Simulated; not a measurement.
# Structure: Bismuthene bilayer

Bismuthene bilayer; a = 4.299 Å in the plane. This is the relaxed structure, by PBE with D3(BJ) dispersion.

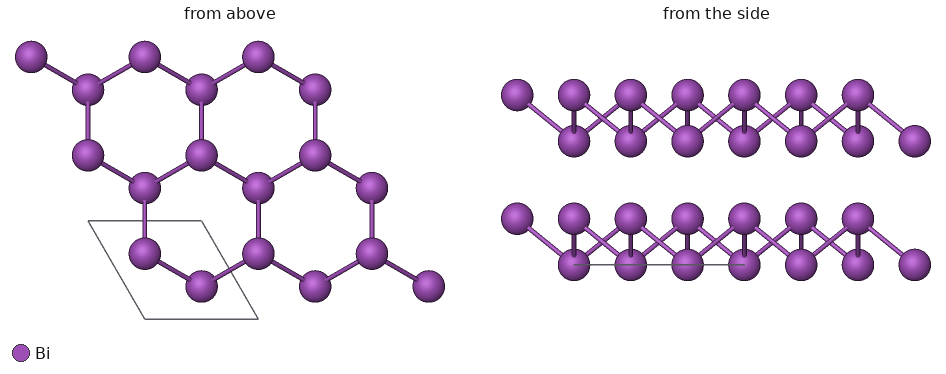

Two layers lie on one another. The gap between them, from the highest nuclei of one to the lowest of the next, measures 2.93 Å, and no bonds cross it. The closest atoms on its two sides are 3.84 Å apart. Around each Bi lie three Bi, 3.04 Å away.

The run (cell relaxation, PBE-D3(BJ), Bi, 4 atoms, k-mesh 12×12×1, cutoff 420 eV) took 41 s on 4 threads of Arm Neoverse V2, shared host.
